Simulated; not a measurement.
The crystal is TeWS (2H monolayer).

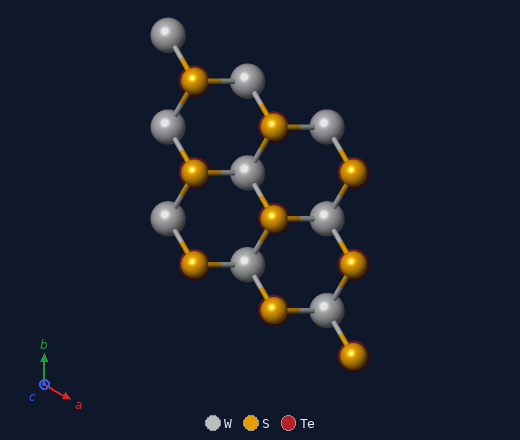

The structure (tungsten light grey, sulfur orange, tellurium red). 3×3×1 cells are drawn.

The cell holds 3 atoms: 1 W, 1 S and 1 Te. Its edges and angles: a = 3.329 Å, b = 3.329 Å, c = 30.000 Å, α = 90.0°, β = 90.0°, γ = 120.0°. Vacuum lies along c.

```xyz
3
Lattice="3.3293 0.0000 0.0000 -1.6646 2.8832 0.0000 0.0000 0.0000 30.0000" Properties=species:S:1:pos:R:3
W     0.0000    1.9221   15.2156
S     1.6646    0.9611   16.7038
Te    1.6646    0.9611   13.2962
```

The structure was relaxed with PBE-D3(BJ). At the settings of the band run the largest force is still 0.12 eV/Å. The runs that relaxed it are not among those shown. Spin-orbit coupling is left out unless a run names it.

Gaps computed with an electronic-structure code without a self-energy: PBE 1.35 eV.

Estimate the G0W0@PBE gap with 6×6×1 mesh, 342 empty bands, screening to 65 eV, PAW set soft_1 files.

About 2.01 eV: on its mesh the run moves the gap from 1.37 eV by +0.66 eV, and the mesh misses the edges by 0.02 eV. Bands and cutoff are finite, so the gap is not at the basis limit. The miss can reach some tenths of an eV and take either sign; the mesh is an error of its own. The mesh in the plane is coarse for a sheet; gap and any exciton binding can still move on denser ones. The many-body steps are scalar-relativistic: spin-orbit coupling is not in them.

Run times and hardware (PBE, TeWS, 3 atoms, k-mesh 6×6×1, cutoff 420 eV), all on 4 threads of Arm Neoverse V2, shared host:

| run | empty bands | screening cutoff | frequencies | wall time |
| --- | --- | --- | --- | --- |
| SCF and bands | – | – | – | 4 s |
| G0W0 | 342 | 65 eV | contour deformation | 2.3 min |

[Paths, hosts, dates, memory and timing lines, banners, echoed tables and standing remarks are left out of the program output.]

[Logs are printed without paths, hosts, clocks, repeated set-up lines and the standing remarks that a program may print on its own settings, such as how far it seeks lower states.]

[Runs of the session that timed out or met a known fault of the program may be left out.]

[Cells called generated may have been cut or substituted from an entry of the Crystallography Open Database or the Materials Project.]

[Hosts, paths, dates, database ids (printed as entryN), source tags and the programs' standing remarks are cut or masked in the printed files.]
